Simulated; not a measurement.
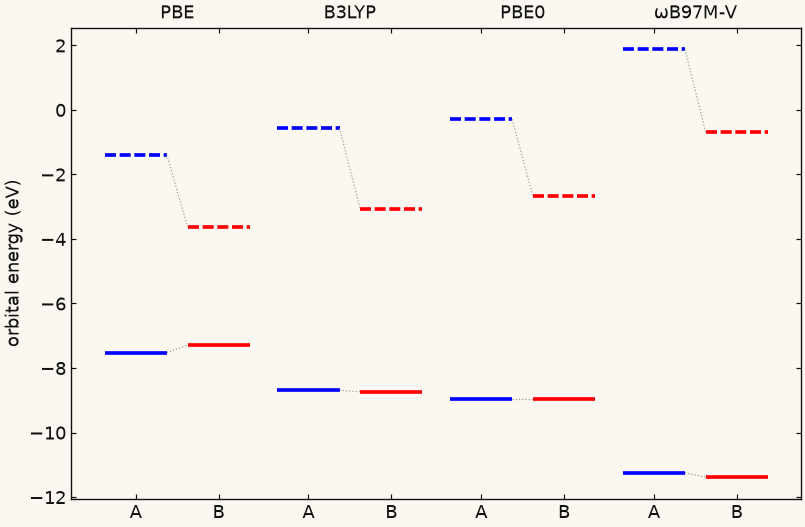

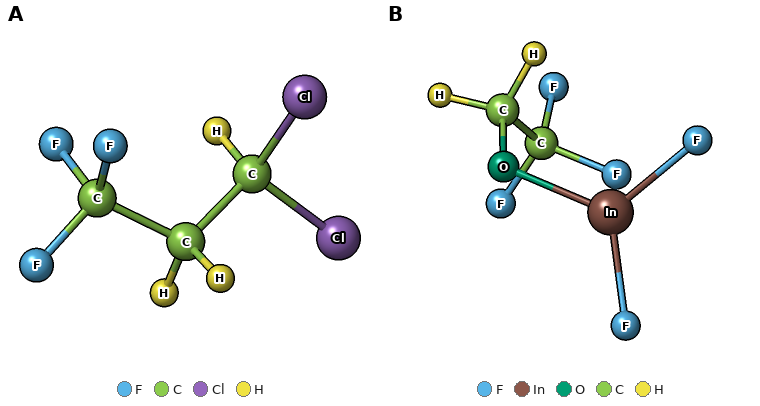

One change: A, C₃H₃Cl₂F₃ (SMILES FC(F)(F)CC(Cl)Cl), becomes B, C₂H₂F₅InO (SMILES [F][In]([F])[O]CC(F)(F)F). CHCl₂ (bound through C) on C is replaced by InOF₂ (bound through O). HOMO (solid) and LUMO (dashed) computed in def2-TZVPP at PBE0-D4/def2-TZVP geometries, both minima by their frequencies, gas phase. Empty levels above zero depend strongly on the basis.

Question: What does the change do to HOMO and LUMO?

Answer: PBE: the HOMO rises by 0.24 eV, the LUMO falls by 2.23 eV, and the separation goes from 6.14 to 3.67 eV. B3LYP: the HOMO falls by 0.05 eV, the LUMO falls by 2.49 eV, and the separation goes from 8.12 to 5.67 eV. PBE0: the HOMO hardly moves, the LUMO falls by 2.39 eV, and the separation goes from 8.68 to 6.29 eV. ωB97M-V: the HOMO falls by 0.14 eV, the LUMO falls by 2.57 eV, and the separation goes from 13.13 to 10.70 eV.

Question: Do the functionals agree on the effect?

Answer: Not on every direction; the HOMO shift lies between −0.14 and 0.24 eV and the LUMO shift between −2.57 and −2.23 eV, while the separations themselves differ by up to 7.0 eV between functionals.

Note: core potentials past krypton; spin-orbit coupling is left out, and with In it can shift these values; one conformer of each flexible molecule.
